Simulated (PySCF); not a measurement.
```xyz
16

C    -2.1494   -0.7587    0.4950
C    -1.3713   -0.3865   -0.7679
C     0.0658   -0.0884   -0.4257
C     0.3923    1.1934   -0.0178
C     1.6270    1.6662    0.3805
P     3.1234    0.7990    0.4973
C     2.6682   -0.7902   -0.0063
P     1.1584   -1.4482   -0.5240
H    -1.7049   -1.6371    0.9601
H    -3.1865   -0.9783    0.2526
H    -2.1240    0.0580    1.2138
H    -1.8336    0.4860   -1.2364
H    -1.4194   -1.2209   -1.4725
H    -0.4218    1.9132   -0.0164
H     1.6856    2.7120    0.6604
H     3.4826   -1.5105   -0.0040
```

Geometry: GFN2-xTB.

All numbers below come from PySCF 2.14.0, PBE0/def2-SVPD, SCF density, gas phase.

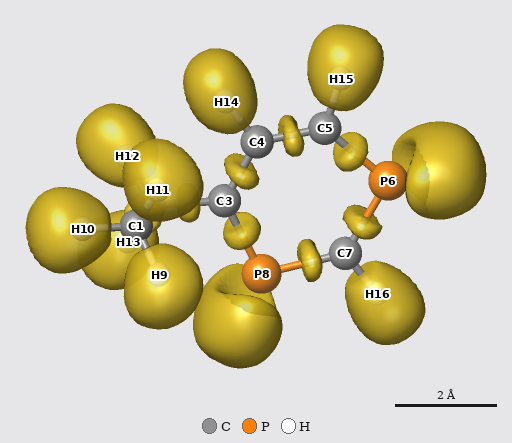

C₆H₈P₂ (SMILES CCc1ccpcp1). Isosurface of the electron localisation function at 0.85 (yellow), seen at a tilt. Core shells and regions of very low density are left out.

Identify the bonds, lone pairs and shells in this picture.

Answer. The surface consists of four regions between bonded C–C atoms (shared pairs), four regions between bonded C–P atoms (shared pairs), eight regions around hydrogen nuclei and two lobes on P, pointing away from the bonds (lone pairs). Along the contacts the grid gives the following. C–C (1.38 Å): the ELF peaks at about 0.95 between the atoms: localised, covalent bonding. C–P (1.73 Å): the ELF peaks at about 0.95 between the atoms (localised, covalent bonding).

Cost: the TDDFT PBE0/def2-SVPD run behind this (16 atoms in its input) took 48 s of wall time on one thread of Arm Neoverse V1, with a peak memory of 0.95 GiB. The host was shared, so the time is rough.
